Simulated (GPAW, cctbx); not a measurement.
# MgB₂: does the functional change the density? PBE, LDA, RPBE, revPBE, SCAN and r²SCAN

MgB₂, hexagonal, space group P6/mmm (No. 191), with a = 3.086 Å and c = 3.521 Å. The same cell was run with PBE, LDA, RPBE, revPBE, SCAN and r²SCAN in GPAW, and the bars show how far three structure factors of the conventional cell lie from those by PBE. Core electrons are frozen as in free atoms, for SCAN and r²SCAN as in those by PBE.

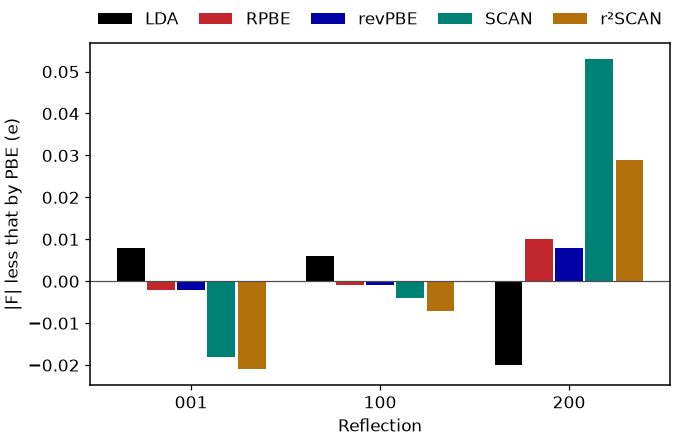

| functional | F(001) (e) | F(100) (e) | F(200) (e) |
| --- | --- | --- | --- |
| PBE | 2.199 | 5.797 | 4.942 |
| LDA | 2.207 | 5.803 | 4.922 |
| RPBE | 2.197 | 5.796 | 4.952 |
| revPBE | 2.197 | 5.796 | 4.950 |
| SCAN | 2.181 | 5.793 | 4.995 |
| r²SCAN | 2.178 | 5.790 | 4.971 |

The largest difference is 0.053 e, by SCAN on 200. For comparison, bonding itself changes |F| of 200 by 0.191 e with PBE, so the functional matters on that scale.

Unless a measurement is named, the values are calculated.

What the underlying runs cost (MgB2), on shared hosts:

| program | run | level | atoms | k-mesh | cutoff | hardware | runs | wall time |
| --- | --- | --- | --- | --- | --- | --- | --- | --- |
| GPAW | SCF and density | PBE | 3 | 15×15×11 | 700 eV | 4 MPI ranks of Arm Neoverse N1 | 1 | 21 s |
| cctbx | structure factors | – | – | – | – | 1 thread of Arm Neoverse N1 | 4 | 0.36 to 0.67 s each |
| GPAW | SCF and density | LDA | 3 | 15×15×11 | 700 eV | 4 MPI ranks of Arm Neoverse N1 | 1 | 21 s |
| GPAW | SCF and density | RPBE | 3 | 15×15×11 | 700 eV | 4 MPI ranks of Arm Neoverse N1 | 1 | 22 s |
| GPAW | SCF and density | revPBE | 3 | 15×15×11 | 700 eV | 4 MPI ranks of Arm Neoverse N1 | 1 | 22 s |
| GPAW | SCF and density | SCAN | 3 | 15×15×11 | 700 eV | 4 MPI ranks of Arm Neoverse N1 | 1 | 61 s |
| GPAW | SCF and density | r2SCAN | 3 | 15×15×11 | 700 eV | 4 MPI ranks of Arm Neoverse N1 | 1 | 55 s |

Each time is that of one step. Some steps read the files of earlier runs, which need not all be listed here.
